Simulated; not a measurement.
## Geometry relaxation, with input and output: SiHO$_{2}$

The run: geometry relaxation of SiHO$_{2}$, multiplicity 2. Method and program: r2SCAN/def2-SVP, UKS.

Figures and captions count atoms from 1; the log counts them from 0 in places.

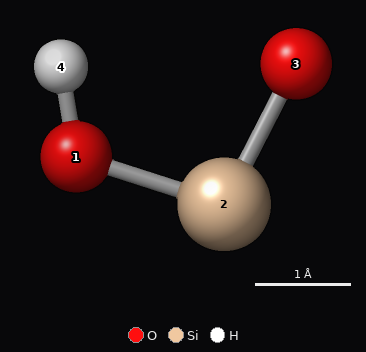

**Figure 1.** The starting structure (ball-and-stick view, seen on its broad side; atoms are numbered from 1 in the order of the input). Bond lengths as drawn: H–O 0.96 Å and O–Si 1.64 to 1.66 Å.

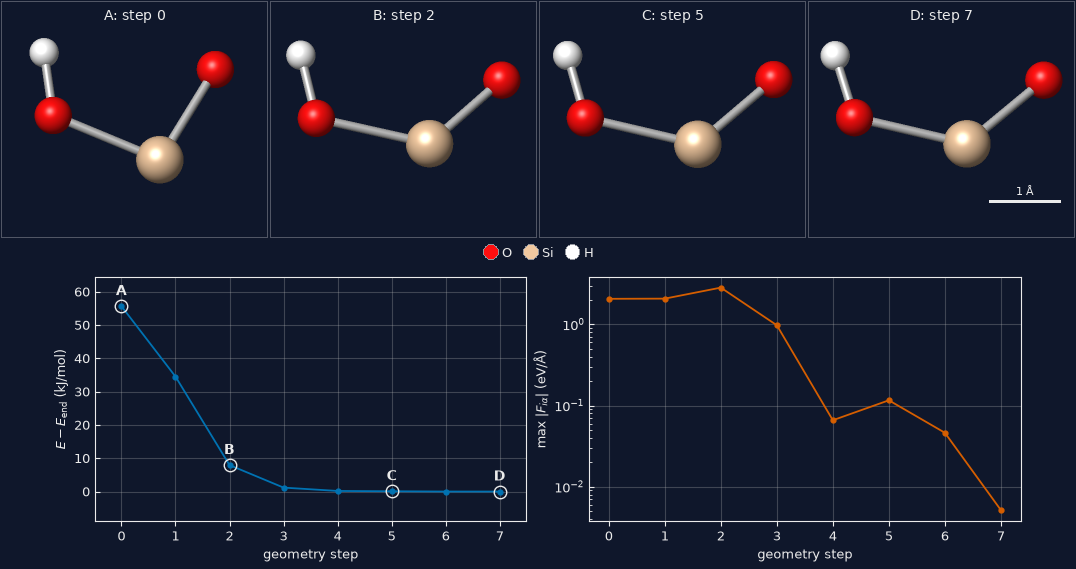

**Figure 2.** Frames of the relaxation (ball-and-stick view, seen at a tilt) above the curves, on which the letters mark them (the first geometry is step 0 here and step 1 in the log).

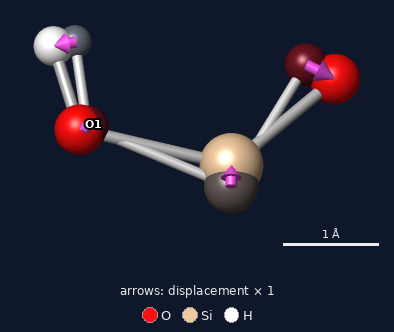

**Figure 3.** Start (faint) and end (solid) with the displacements as pink arrows, at true length (ball-and-stick view, seen at a tilt). The two geometries are laid on each other by the best rigid fit. The atom that moves furthest after the best rigid fit is O3 (0.34 Å). Largest moves by element: O 0.34 Å, Si 0.24 Å, H 0.24 Å. Distances before and after: Si2–O3 1.663 → 1.547 Å, O1–Si2 1.642 → 1.653 Å, O1–H4 0.964 → 0.971 Å. Among the angles that change: O1–Si2–O3 99.4° → 126.9°. Over 7 geometry steps the energy falls by 55.7 kJ/mol. The largest force component goes from 2.1 to 0.0052 eV/Å. (Atoms are counted from 1 in the order of the input.)

These pictures come from the run below.

The input:
```yaml
crystal:
  periodic: [false, false, false]
  atoms:
    - {symbol: O, position_ang: [-1.443200, -0.105600, -0.275000]}
    - {symbol: Si, position_ang: [-0.212000, -0.791300, 0.567700]}
    - {symbol: O, position_ang: [1.036000, 0.187500, 0.068600]}
    - {symbol: H, position_ang: [-1.231900, 0.648900, -0.836100]}
basis:
  gaussian:
    orbitals: def2-SVP
hamiltonian:
  xc: r2scan
relax: {}
magnetization:
  spin_polarized: true
  initial_magnetization: 1
```

Run as:
```bash
dft run run.yaml --threads 1 --pin off --max-ram 3480MiB --events-out events.jsonl --progress --plain --runs-dir runs
```

The program's output:
```
The last accepted step is kept in runs//last_step.txt (removed where the run ends without a failure and the disk answers)
Functional definition: r2SCAN
  name "r2SCAN"
  parameter k0 = 0.174
  parameter k1 = 0.065
  parameter a1 = 4.9479
  exchange = r2scan_x(k0 = k0, k1 = k1, a1 = a1)
  correlation = r2scan_c
540 factors; their error is unknown
mean field evaluation 1: about -11965.5616 eV, gradient 5.6e1 eV
mean field evaluation 2: about -11816.1150 eV, gradient 1.4e2 eV
mean field evaluation 4: about -11977.5291 eV, gradient 1.7e1 eV
mean field evaluation 8: about -11978.7851 eV, gradient 5.7e-1 eV
mean field evaluation 16: about -11978.7534 eV, gradient 1.2e-3 eV
mean field evaluation 32: about -11977.9539 eV, gradient 6.4e0 eV
mean field -11978.75338301 eV, -440.2110673350 hartree, gradient 2.3e-5 eV, S^2 0.765991; 5 other end points of the search recorded, 0 dependent functions left out
the calculation of the forces begins
reference -11978.75339106 eV, -440.2110676308 hartree; 16, 15 occupied and 35, 36 virtual orbitals, 540 factors
relax step   1: F+E_penalty+E_count = -11978.75338301 eV  Δ(F+E_penalty+E_count) = +0.000e0 eV  max|allowed force component| = 2.066e0 eV/Å  Δτ_max = 0.0000 Å  (99 SCF iters, accepted)
these checks for a lower state are left out or cut short: starts, cluster_reference, orbital_swaps, neighbouring_geometries, increment
540 factors; their error is unknown
mean field -11978.97243558 eV, -440.2191173685 hartree, gradient 2.3e-5 eV, S^2 0.764424; 0 other end points of the search recorded, 0 dependent functions left out
the calculation of the forces begins
reference -11978.97244357 eV, -440.2191176620 hartree; 16, 15 occupied and 35, 36 virtual orbitals, 540 factors
relax step   2: F+E_penalty+E_count = -11978.97243558 eV  Δ(F+E_penalty+E_count) = -2.191e-1 eV  max|allowed force component| = 2.076e0 eV/Å  Δτ_max = 0.1002 Å  (41 SCF iters, accepted)
these checks for a lower state are left out or cut short: starts, cluster_reference, orbital_swaps, neighbouring_geometries, increment
540 factors; their error is unknown
mean field -11979.24798148 eV, -440.2292434936 hartree, gradient 1.9e-5 eV, S^2 0.756025; 0 other end points of the search recorded, 0 dependent functions left out
the calculation of the forces begins
reference -11979.24799003 eV, -440.2292438077 hartree; 16, 15 occupied and 35, 36 virtual orbitals, 540 factors
relax step   3: F+E_penalty+E_count = -11979.24798148 eV  Δ(F+E_penalty+E_count) = -2.755e-1 eV  max|allowed force component| = 2.838e0 eV/Å  Δτ_max = 0.1934 Å  (44 SCF iters, accepted)
these checks for a lower state are left out or cut short: starts, cluster_reference, orbital_swaps, neighbouring_geometries, increment
540 factors; their error is unknown
mean field evaluation 64: about -11979.3181 eV, gradient 1.4e-5 eV
mean field -11979.31807972 eV, -440.2318195564 hartree, gradient 1.5e-5 eV, S^2 0.756872; 0 other end points of the search recorded, 0 dependent functions left out
the calculation of the forces begins
reference -11979.31808819 eV, -440.2318198674 hartree; 16, 15 occupied and 35, 36 virtual orbitals, 540 factors
relax step   4: F+E_penalty+E_count = -11979.31807972 eV  Δ(F+E_penalty+E_count) = -7.010e-2 eV  max|allowed force component| = 9.763e-1 eV/Å  Δτ_max = 0.0442 Å  (37 SCF iters, accepted)
these checks for a lower state are left out or cut short: starts, cluster_reference, orbital_swaps, neighbouring_geometries, increment
540 factors; their error is unknown
mean field -11979.32848917 eV, -440.2322020965 hartree, gradient 2.1e-5 eV, S^2 0.756825; 0 other end points of the search recorded, 0 dependent functions left out
the calculation of the forces begins
reference -11979.32849762 eV, -440.2322024071 hartree; 16, 15 occupied and 35, 36 virtual orbitals, 540 factors
relax step   5: F+E_penalty+E_count = -11979.32848917 eV  Δ(F+E_penalty+E_count) = -1.041e-2 eV  max|allowed force component| = 6.595e-2 eV/Å  Δτ_max = 0.0164 Å  (35 SCF iters, accepted)
these checks for a lower state are left out or cut short: starts, cluster_reference, orbital_swaps, neighbouring_geometries, increment
540 factors; their error is unknown
mean field -11979.32947277 eV, -440.2322382431 hartree, gradient 2.6e-5 eV, S^2 0.756818; 0 other end points of the search recorded, 0 dependent functions left out
the calculation of the forces begins
reference -11979.32948125 eV, -440.2322385547 hartree; 16, 15 occupied and 35, 36 virtual orbitals, 540 factors
relax step   6: F+E_penalty+E_count = -11979.32947277 eV  Δ(F+E_penalty+E_count) = -9.836e-4 eV  max|allowed force component| = 1.161e-1 eV/Å  Δτ_max = 0.0143 Å  (35 SCF iters, accepted)
these checks for a lower state are left out or cut short: starts, cluster_reference, orbital_swaps, neighbouring_geometries, increment
540 factors; their error is unknown
mean field -11979.33031932 eV, -440.2322693532 hartree, gradient 1.9e-5 eV, S^2 0.756775; 0 other end points of the search recorded, 0 dependent functions left out
the calculation of the forces begins
reference -11979.33032783 eV, -440.2322696661 hartree; 16, 15 occupied and 35, 36 virtual orbitals, 540 factors
relax step   7: F+E_penalty+E_count = -11979.33031932 eV  Δ(F+E_penalty+E_count) = -8.465e-4 eV  max|allowed force component| = 4.623e-2 eV/Å  Δτ_max = 0.0189 Å  (34 SCF iters, accepted)
these checks for a lower state are left out or cut short: starts, cluster_reference, orbital_swaps, neighbouring_geometries, increment
540 factors; their error is unknown
mean field -11979.33037812 eV, -440.2322715143 hartree, gradient 2.4e-5 eV, S^2 0.756788; 0 other end points of the search recorded, 0 dependent functions left out
the calculation of the forces begins
reference -11979.33038664 eV, -440.2322718272 hartree; 16, 15 occupied and 35, 36 virtual orbitals, 540 factors
relax step   8: F+E_penalty+E_count = -11979.33037812 eV  Δ(F+E_penalty+E_count) = -5.881e-5 eV  max|allowed force component| = 5.154e-3 eV/Å  Δτ_max = 0.0030 Å  (30 SCF iters, accepted)
540 factors; their error is unknown
mean field evaluation 96: about -11869.0602 eV, gradient 1.3e2 eV
mean field -11979.33037812 eV, -440.2322715143 hartree, gradient 2.4e-5 eV, S^2 0.756788; 1 other end points of the search recorded, 0 dependent functions left out
the calculation of the forces begins
reference -11979.33038664 eV, -440.2322718272 hartree; 16, 15 occupied and 35, 36 virtual orbitals, 540 factors
Total energy: -11979.33038664 eV, -440.2322718272 hartree
Atom 0 at    -1.533062    -0.123057    -0.282146 Å, force    -0.005154    -0.003523     0.001631 eV/Å
Atom 1 at    -0.124742    -0.604091     0.436809 Å, force     0.002643     0.000658     0.000096 eV/Å
Atom 2 at     1.274733     0.029343     0.252389 Å, force     0.001367    -0.000477     0.000701 eV/Å
Atom 3 at    -1.468029     0.637305    -0.881853 Å, force     0.001144     0.003342    -0.002428 eV/Å
Dipole moment:    -0.501536     0.021919    -0.135228 e Å
```

Trajectory as extended XYZ (Å, eV, eV/Å), 8 frames, from step=1 to step=8:
```
4
Properties=species:S:1:pos:R:3:forces:R:3 step=1 energy=-11978.75338
O    -1.4432   -0.1056   -0.2750   -1.5542  -0.4065  -0.0357
Si   -0.2120   -0.7913    0.5677    2.0660   1.7768  -0.9524
O     1.0360    0.1875    0.0686   -0.7183  -1.4857   1.0327
H    -1.2319    0.6489   -0.8361    0.2066   0.1154  -0.0446
4
Properties=species:S:1:pos:R:3:forces:R:3 step=2 energy=-11978.97244
O    -1.4802   -0.1104   -0.2800   -0.8531  -0.5287   0.2278
Si   -0.1912   -0.7489    0.5384    1.9444   2.0763  -1.2239
O     1.1158    0.1508    0.1169   -1.2801  -1.5855   0.9825
H    -1.2956    0.6480   -0.8501    0.1889   0.0380   0.0135
4
Properties=species:S:1:pos:R:3:forces:R:3 step=3 energy=-11979.24798
O    -1.5395   -0.1316   -0.2770    0.1763   0.1767  -0.1006
Si   -0.1154   -0.6022    0.4377   -2.8378  -1.2236   0.3248
O     1.2195    0.0369    0.2332    2.7754   1.2632  -0.3717
H    -1.4157    0.6365   -0.8687   -0.1139  -0.2162   0.1476
4
Properties=species:S:1:pos:R:3:forces:R:3 step=4 energy=-11979.31808
O    -1.5460   -0.1328   -0.2775   -0.2384   0.2750  -0.2778
Si   -0.1438   -0.6029    0.4315    0.9763  -0.0097   0.2362
O     1.2630    0.0435    0.2381   -0.5821  -0.2362   0.0550
H    -1.4243    0.6317   -0.8669   -0.1558  -0.0291  -0.0134
4
Properties=species:S:1:pos:R:3:forces:R:3 step=5 energy=-11979.32849
O    -1.5420   -0.1278   -0.2805    0.0519   0.0332  -0.0144
Si   -0.1326   -0.6108    0.4405    0.0502   0.0310  -0.0136
O     1.2568    0.0425    0.2375   -0.0361  -0.0437   0.0270
H    -1.4333    0.6356   -0.8723   -0.0659  -0.0205   0.0010
4
Properties=species:S:1:pos:R:3:forces:R:3 step=6 energy=-11979.32947
O    -1.5377   -0.1267   -0.2803    0.0057   0.1161  -0.0925
Si   -0.1298   -0.6090    0.4396    0.0687   0.0220  -0.0017
O     1.2631    0.0378    0.2428   -0.0284  -0.0338   0.0207
H    -1.4467    0.6374   -0.8769   -0.0461  -0.1044   0.0736
4
Properties=species:S:1:pos:R:3:forces:R:3 step=7 energy=-11979.33032
O    -1.5350   -0.1241   -0.2817    0.0224   0.0462  -0.0323
Si   -0.1249   -0.6039    0.4366   -0.0198  -0.0084   0.0022
O     1.2739    0.0300    0.2517    0.0089   0.0060  -0.0028
H    -1.4651    0.6375   -0.8814   -0.0116  -0.0439   0.0329
4
Properties=species:S:1:pos:R:3:forces:R:3 step=8 energy=-11979.33038
O    -1.5331   -0.1231   -0.2821   -0.0052  -0.0035   0.0016
Si   -0.1247   -0.6041    0.4368    0.0026   0.0007   0.0001
O     1.2747    0.0293    0.2524    0.0014  -0.0005   0.0007
H    -1.4680    0.6373   -0.8819    0.0011   0.0033  -0.0024
```

Results in brief:

```tsv
quantity	value
outcome	converged
total energy	−440.232272 hartree
basis functions	51
largest force	0.006 eV/Å
⟨S²⟩	0.757
SCF solution under orbital rotations	stable
dipole moment	2.50 D
hardware	1 thread of Intel Xeon @ 2.50GHz (Skylake/Cascade Lake), 12 GiB of memory available, shared host
wall time	42 s
peak memory	0.17 GiB
```
